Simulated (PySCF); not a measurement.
**doublet C2H4AlNO+: levels of theory compared**

Aim: a comparison of 3 runs (U-wB97M-V/6-31G*, UM06-2X/6-31G*, UTPSS/6-31G*) of doublet C2H4AlNO+. 

Program for the calculation: PySCF 2.14.0.

### Step 1. The molecule

The species is C2H4AlNO+ (9 atoms), typed as a doublet with charge +1. As SMILES of the parent species, `[CH3][AlH][N]=C=O`. The shape is that of a PBE0-D4/def2-TZVP optimisation. That shape belongs to the parent species and isn't relaxed for this state.

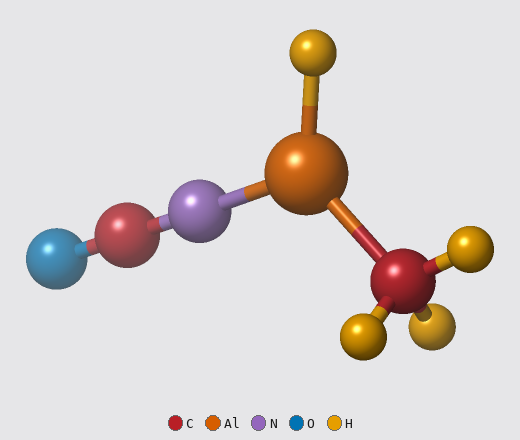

The structure, seen from a chosen angle (carbon red, aluminium orange, nitrogen purple, oxygen blue, hydrogen amber).

### Step 2. A single-point energy at U-wB97M-V/6-31G(d) (spherical functions) (run 1)

Input file calc.py:

```python
from pyscf import gto, dft

mol = gto.M(
    atom=[
    ('C', (-1.479800, -0.787200, 0.045400)),
    ('Al', (0.120000, -0.030700, 0.835200)),
    ('N', (1.322500, 0.697000, -0.251700)),
    ('C', (2.142500, 1.192200, -0.965700)),
    ('O', (2.941800, 1.675100, -1.665500)),
    ('H', (-2.104300, -1.304900, 0.777000)),
    ('H', (-2.088000, -0.002400, -0.416800)),
    ('H', (-1.228100, -1.494400, -0.750700)),
    ('H', (0.461900, 0.009000, 2.375900)),
],
    verbose=3,
    spin=1,
    basis='6-31g*',
    charge=1,
    max_memory=1860,
)

mf = dft.UKS(mol, xc='wb97m-v')
mf.grids.level = 5
mf.nlcgrids.level = 1
mf.conv_tol = 1e-10
mf.kernel()
if not mf.converged:
    mf = mf.newton().run(mf.mo_coeff, mf.mo_occ)

energy = mf.e_tot
print('E(%s) = %.9f' % ('WB97M-V', energy))
```

The run is started by

```bash
$ OMP_NUM_THREADS=1 python calc.py
```

Log:

```text
WARN: HOMO -0.311519786963145 >= LUMO -0.311519786963146

converged SCF energy = -450.594843333028  <S^2> = 0.76601069  2S+1 = 2.0159471
E(WB97M-V) = -450.594843333
```

It took 3.8 min on 1 thread of Arm Neoverse V1, shared host; peak memory 0.49 GiB.

### Step 3. The energy at UM06-2X/6-31G(d) (spherical functions) (run 2)

Input file run.py:

```python
from pyscf import gto, dft

mol = gto.M(
    atom=[
    ('C', (-1.479800, -0.787200, 0.045400)),
    ('Al', (0.120000, -0.030700, 0.835200)),
    ('N', (1.322500, 0.697000, -0.251700)),
    ('C', (2.142500, 1.192200, -0.965700)),
    ('O', (2.941800, 1.675100, -1.665500)),
    ('H', (-2.104300, -1.304900, 0.777000)),
    ('H', (-2.088000, -0.002400, -0.416800)),
    ('H', (-1.228100, -1.494400, -0.750700)),
    ('H', (0.461900, 0.009000, 2.375900)),
],
    basis='6-31g*',
    max_memory=1860,
    charge=1,
    spin=1,
    verbose=3,
)

calc0 = dft.UKS(mol, xc='m06-2x')
calc0.conv_tol = 1e-10
calc0.grids.level = 5
calc0.kernel()
if not calc0.converged:
    calc0 = calc0.newton().run(calc0.mo_coeff, calc0.mo_occ)

energy = calc0.e_tot
print('E = %.10f Eh' % energy)
```

The run is started by

```bash
$ OMP_NUM_THREADS=1 python run.py
```

Log:

```text
converged SCF energy = -450.571183082085  <S^2> = 0.76961883  2S+1 = 2.0195235
E = -450.5711830821 Eh
```

Run time: 1.9 min. Hardware: 1 thread of Arm Neoverse V1, shared host; peak memory 0.49 GiB.

### Step 4. The energy at UTPSS/6-31G(d) (spherical functions) (run 3)

Input file input.py:

```python
from pyscf import gto, dft

mol = gto.M(
    atom='''
C     -2.796417    -1.487592     0.085794
Al     0.226767    -0.058015     1.578299
N      2.499163     1.317139    -0.475644
C      4.048738     2.252931    -1.824909
O      5.559196     3.165480    -3.147339
H     -3.976551    -2.465904     1.468317
H     -3.945748    -0.004535    -0.787638
H     -2.320773    -2.824007    -1.418617
H      0.872864     0.017008     4.489800
''',
    spin=1,
    max_memory=1860,
    verbose=4,
    charge=1,
    unit='bohr',
    basis='6-31g*',
)

myscf = dft.UKS(mol)
myscf.xc = 'tpss'
myscf.conv_tol = 1e-10
myscf.grids.level = 5
myscf.kernel()
if not myscf.converged:
    myscf = myscf.newton().run(myscf.mo_coeff, myscf.mo_occ)

energy = myscf.e_tot
print('Final energy', energy)
```

The run is started by

```bash
$ OMP_NUM_THREADS=1 python input.py
```

Log:

```text
PySCF version 2.14.0

[... 59 lines left out ...]
WARN: HOMO -0.327190824760948 >= LUMO -0.327190824760949
[... 62 lines left out ...]
converged SCF energy = -450.763118745975  <S^2> = 0.75642419  2S+1 = 2.0064139
Final energy -450.76311874597536
```

Wall time 1.7 min (1 thread of Arm Neoverse V1, shared host); peak memory 0.49 GiB.

### Step 5. Overview of the runs

```
run                                   level  nlc grid  energy (Eh)  HOMO energy (eV)  LUMO energy (eV)   ⟨S²⟩  wall time
  1  U-wB97M-V/6-31G* (spherical functions)         1  -450.594843            -15.82            -10.39  0.766    3.8 min
  2    UM06-2X/6-31G* (spherical functions)         –  -450.571183            -14.98            -11.46  0.770    1.9 min
  3      UTPSS/6-31G* (spherical functions)         –  -450.763119            -13.27            -12.39  0.756    1.7 min
```

### Step 6. What came out

| quantity | value |
| --- | --- |
| run 3: total energy | -450.76312 Eh |
| run 3: HOMO energy (highest over α and β) | -13.27 eV |
| run 3: LUMO energy (lowest over α and β) | -12.39 eV |
| run 3: ⟨S²⟩ | 0.756 |

What this shows: Totals of different functionals can't be ranked against each other. All runs together took 7.4 min, the longest 3.8 min.
